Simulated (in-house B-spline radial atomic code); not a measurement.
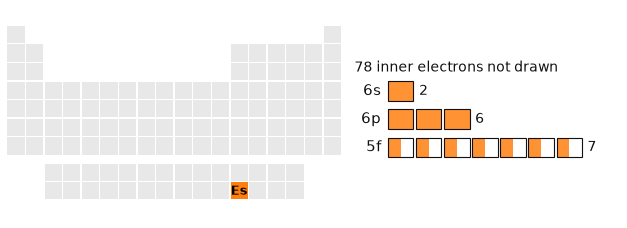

*Left, the place of einsteinium in the periodic table; right, the outer shells as the input fills them: a box for each of the 2l + 1 orbitals, shaded by the share of the shell that is filled, with the electron count at the right.*

**Es⁶⁺: RPA and GW calculation**

System: Es⁶⁺, configuration [Rn] 5f7.
Method: RPA, second-order and SOSEX correlation energies and G0W0 (contour deformation) on a non-relativistic mean field, all electrons, B-spline basis (in-house B-spline radial atomic code).

The input:
```
Z = 99
electrons = 93.0
configuration = [Rn] 5f7
hamiltonian = nr
method = pbe,pbe
lmax = 9
spin_polarised = True
box_radius = 9.29
intervals = 54
```

Hardware: 1 CPU thread, shared host.

The run was one of a batch that the task file lists, launched with:
```bash
python <driver script> task.json out
```

The program writes its results to a structured record and prints no log; tables and figures of this report are taken from that record.

What the run reported:

- outcome: refused by the program

Diagnosis:

The program refused the input; the driver noted: an empty level lies below or at an occupied one.

Timing: the calculation behind this lasted 0.2 s of wall time on one thread (processor not recorded).
